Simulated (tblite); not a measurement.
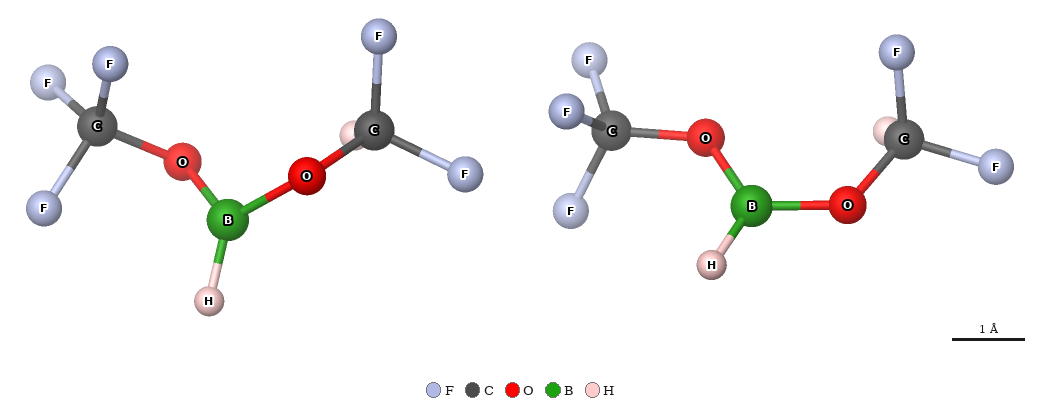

Two geometries of C2H2BF5O2, drawn at one scale. One is the start of a relaxation, the other its converged end. A ball-and-stick model, seen face on.

These are results of GFN2-xTB geometry optimisation, gas phase (tblite), not measurements. 

**Which geometry has the lower energy?**

The right one is the relaxed one. The largest move after the best rigid fit is that of an F atom, 1.11 Å. By element the largest moves are F 1.11 Å, H 1.09 Å, O 0.71 Å, B 0.40 Å, C 0.29 Å. Some distances before and after: B–O 1.459 → 1.334 Å, B–O 1.465 → 1.382 Å, C–O 1.399 → 1.321 Å, C–F 1.412 → 1.339 Å. Bond angles that change, for instance: B–O–C 105.9° → 124.3°, C–O–B 114.9° → 125.0°, O–C–F 105.0° → 113.0°. Groups turn about B–O by about 85°, B–O by about 55°, C–O by about 55°. After 98 geometry steps the energy has fallen by 1.815 eV.

Run time: the GFN2-xTB geometry optimisation behind this (12 atoms in its input) took 1.6 s (wall time) on one thread of Intel Xeon at 2.5 GHz, with a peak memory of 0.18 GiB. The host was shared with other jobs, which can slow a run.
